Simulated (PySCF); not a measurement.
## Electronic structure of C₃H₁₃NO₃Si₂ ((OMe)3Si-NH-SiH3) in real space

Input

```
{"job": {"kind": "nmr", "xc": "PBE0", "basis": "pcSseg-1"}, "charge": 0, "multiplicity": 1}
Si    -0.204328    -0.420883     0.034329
O     -0.382097    -2.014524    -0.331646
C     -1.430600    -2.543407    -1.100022
O      0.317214     0.529366    -1.213319
C      1.590885     0.469527    -1.792569
O     -1.706765     0.151626     0.386624
C     -2.082627     1.497150     0.477474
N      0.949332    -0.401044     1.307828
Si     1.734243     0.961427     2.048835
H     -1.423044    -3.639373    -0.999759
H     -2.410779    -2.165292    -0.764380
H     -1.313789    -2.296269    -2.169955
H      1.748151     1.371810    -2.402911
H      2.392067     0.422836    -1.033085
H      1.696393    -0.412713    -2.447821
H     -1.738133     1.951600     1.424443
H     -3.181340     1.562026     0.453191
H     -1.678024     2.092076    -0.358925
H      1.067095    -1.306779     1.755245
H      1.354306     2.167565     1.256009
H      1.313424     1.159654     3.471476
H      3.224385     0.818581     2.041929
```

Run with:

```sh
OMP_NUM_THREADS=2 python probes_run.py task.json out
```

Geometry: PBE0-D3(BJ)/def2-SVP.

Computed with PBE0/pcSseg-1, SCF density, gas phase, non-relativistic (PySCF).

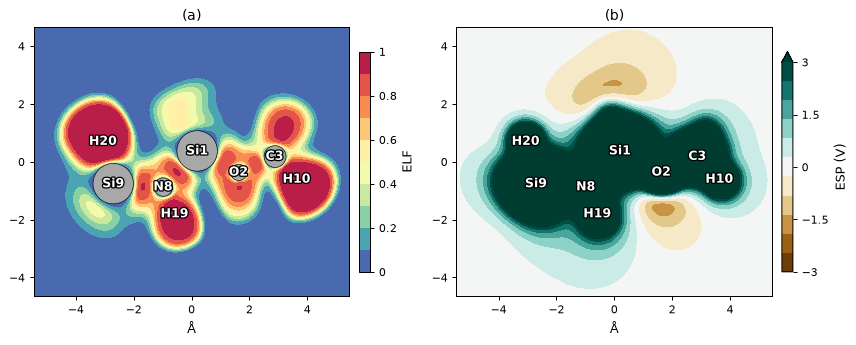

Figure 1. (a) ELF; (b) molecular electrostatic potential on the plane of atoms N8, Si9 and H20. Grey discs cover the atomic cores in the ELF map.

**Describe what can be read from this map.**

- The section cuts through Si, O, C, N and H sites.
- C–O (1.40 Å): the ELF peaks at about 0.90 between the atoms: a polar covalent bond.
- Si–O (1.64 Å): the ELF peaks at about 0.85 between the atoms, as expected for a shared but strongly polarised pair.
- Si–N (1.72 Å): the ELF peaks at about 0.90 between the atoms: a polar covalent bond.
- N–H (1.02 Å): the ELF climbs to about 1 towards the hydrogen, as it does in any bond to H: an ordinary covalent bond to hydrogen.
- C–H (1.10 Å): the ELF climbs to about 1 towards the hydrogen: an ordinary covalent bond to hydrogen.
- The ELF also peaks beside O2, away from the bonds: lone-pair regions.
- In this plane, outside the dense part of the molecule, the potential is most negative (−1.7 V) near O2.

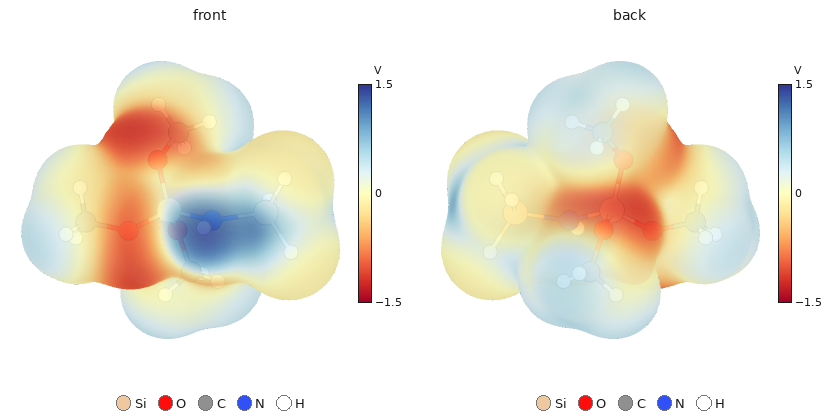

Figure 2. The electrostatic potential painted on the density surface at 0.001 e/bohr³, seen from the front and from behind; red is negative and blue positive.

**Where is the surface potential most negative and most positive?**

The most negative region (about −1.2 V) lies over O4 and O6, the most positive (about +1.3 V) over H19.

**How polar is the molecule by this calculation?**

Its dipole moment is 0.51 D.

Timing: the PBE0/pcSseg-1 NMR shielding run behind this (22 atoms in its input) took 28 s on 2 threads of Intel Xeon 6975P-C, with a peak memory of 2.1 GiB. The host was shared with other jobs.
